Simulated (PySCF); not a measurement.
**CH₇FN₂SSi: excited-state calculation**

- system: CH₇FN₂SSi, SMILES CS[Si](N)(N)F
- method: TDDFT LC-wPBE/def2-SVPD, vertical, gas phase, core orbitals frozen in the response (PySCF 2.14.0)

The geometry comes from this level: PBE0-D3(BJ)/def2-SVP.

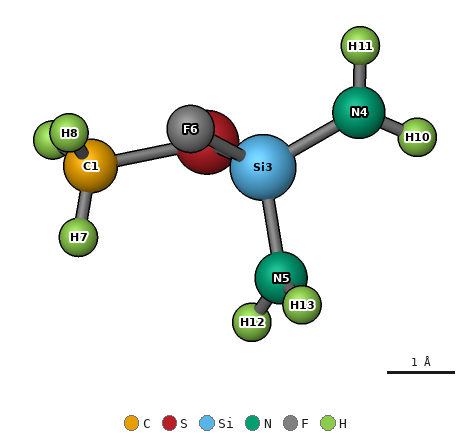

The structure (ball-and-stick view, seen at a tilt; atoms are numbered from 1 in the order of the input).

**Summary**

```json
{"quantity": "outcome", "value": "converged"}
{"quantity": "total energy", "value": "−938.794266 hartree"}
{"quantity": "HOMO", "value": "−9.61 eV"}
{"quantity": "LUMO", "value": "2.02 eV"}
{"quantity": "dipole moment", "value": "1.50 D"}
{"quantity": "mean polarisability", "value": "72.03 a.u."}
{"quantity": "vertical ionisation energy", "value": "9.18 eV"}
{"quantity": "lowest singlet excitation", "value": "6.04 eV"}
{"quantity": "hardware", "value": "1 CPU thread, shared host"}
{"quantity": "wall time", "value": "3.6 min"}
{"quantity": "peak memory", "value": "0.89 GiB"}
```

**Input**
```
{"job": {"kind": "uv", "xc": "LC-wPBE", "basis": "def2-SVPD", "ip": true}, "charge": 0, "multiplicity": 1}
C      2.194298    -0.827512    -0.015176
S      0.517275    -1.462573    -0.357834
Si    -0.669802     0.166276     0.344384
N     -2.245675    -0.254842     0.833658
N     -0.769374     1.360091    -0.866537
F      0.092444     0.688734     1.691053
H      2.486649    -0.050410    -0.735139
H      2.252349    -0.426485     1.004687
H      2.882200    -1.677406    -0.112786
H     -2.986260    -0.329328     0.147858
H     -2.412189    -0.832061     1.648827
H     -0.126747     1.367399    -1.647380
H     -1.212794     2.257091    -0.707775
```

The first line tells a small driver script what to run in PySCF; the rest is the geometry in Å.

Run as:
```bash
OMP_NUM_THREADS=1 python <driver script> task.json out
```

**Log**
```
coarse grid: 11888 points
cycle   1  E = -938.5745133631  dE =  5.056e-01  |g| = 6.477e-01  |ddm| = 4.461e+00
cycle   2  E = -938.6064459910  dE = -3.193e-02  |g| = 6.079e-01  |ddm| = 1.432e+00
cycle   3  E = -938.6669234279  dE = -6.048e-02  |g| = 6.727e-02  |ddm| = 5.112e-01
cycle   4  E = -938.6678178978  dE = -8.945e-04  |g| = 3.136e-02  |ddm| = 1.181e-01
cycle   5  E = -938.6680530097  dE = -2.351e-04  |g| = 8.025e-03  |ddm| = 5.826e-02
cycle   6  E = -938.6680704401  dE = -1.743e-05  |g| = 1.997e-03  |ddm| = 1.697e-02
cycle   7  E = -938.6680729009  dE = -2.461e-06  |g| = 5.942e-04  |ddm| = 7.292e-03
final grid: 106072 points
cycle   8  E = -938.7942509923  dE = -3.087e-05  |g| = 8.737e-03  |ddm| = 6.077e-02
cycle   9  E = -938.7942517967  dE = -8.044e-07  |g| = 9.078e-03  |ddm| = 1.589e-02
cycle  10  E = -938.7942659013  dE = -1.410e-05  |g| = 6.039e-04  |ddm| = 7.006e-03
cycle  11  E = -938.7942659788  dE = -7.758e-08  |g| = 2.506e-04  |ddm| = 1.042e-03
cycle  12  E = -938.7942659983  dE = -1.948e-08  |g| = 6.554e-05  |ddm| = 5.689e-04
cycle  13  E = -938.7942660000  dE = -1.708e-09  |g| = 1.798e-05  |ddm| = 1.667e-04
cycle  14  E = -938.7942660002  dE = -1.639e-10  |g| = 5.973e-06  |ddm| = 6.498e-05
```

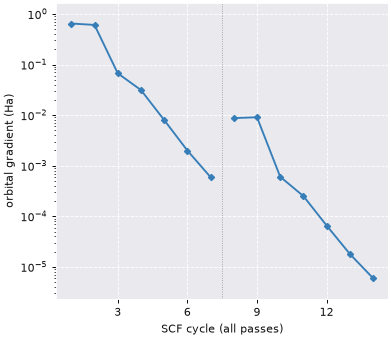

Convergence of the self-consistent field: orbital gradient against the SCF cycle. The dotted line marks the change from a coarse to the final integration grid. The first 7 cycles use a coarse grid, the final grid takes over at cycle 8, and the field converges after 14 cycles in all.

```
converged SCF energy = -938.7942660002

Static polarisability (au): isotropic 72.034, principal 63.421 68.399 84.283

Singlet excitations
state   eV       nm        f      main configurations
  1   6.0431    205.2   0.00026   H->L+1 0.59, H->L+7 0.11, H->L+5 0.09
  2   7.0631    175.5   0.05166   H->L 0.70
  3   7.5607    164.0   0.07012   H-1->L 0.33, H-1->L+1 0.32
  4   7.6439    162.2   0.04113   H-2->L 0.46, H-2->L+2 0.14
  5   7.9013    156.9   0.00994   H-3->L+1 0.25, H-1->L 0.12, H-1->L+1 0.11
  6   7.9760    155.4   0.02611   H->L+2 0.45, H->L+5 0.10, H->L+4 0.09
  7   8.2949    149.5   0.00843   H->L+9 0.16, H->L+6 0.15, H->L+5 0.15
  8   8.3251    148.9   0.02322   H->L+3 0.56
  9   8.4534    146.7   0.06892   H->L+3 0.26, H->L+4 0.17, H->L+5 0.12
 10   8.6097    144.0   0.00759   H->L+6 0.24, H->L+1 0.22, H->L+7 0.19

Triplet excitations (Tamm-Dancoff, eV): 5.4889 6.6898 6.9209 7.1086
Vertical ionisation energy (delta-SCF) = 9.1822 eV
```

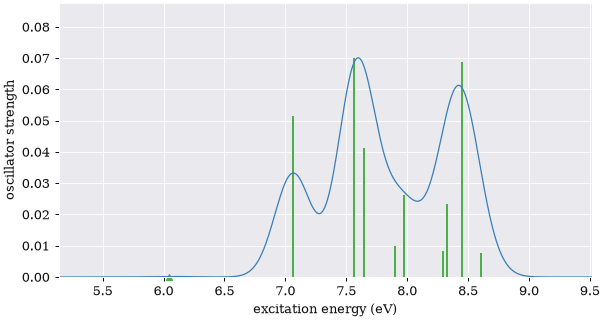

Computed excitations as sticks (degenerate states added up, dark ones marked on the axis), with a Gaussian envelope of 0.35 eV full width at half maximum, scaled to the tallest. Of the 10 states the lowest lies at 6.04 eV (f = 0.000); the strongest line is at 7.56 eV, or 164 nm (f = 0.070).

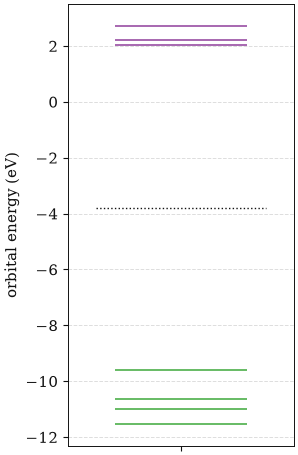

Orbital energies near the frontier; the dotted line parts filled from empty levels, and levels within 0.02 eV of each other stand side by side. Highest filled −9.61 eV, lowest empty 2.02 eV, 11.63 eV apart.

Hardware: one thread of Arm Neoverse N1. The machine was shared with other jobs.
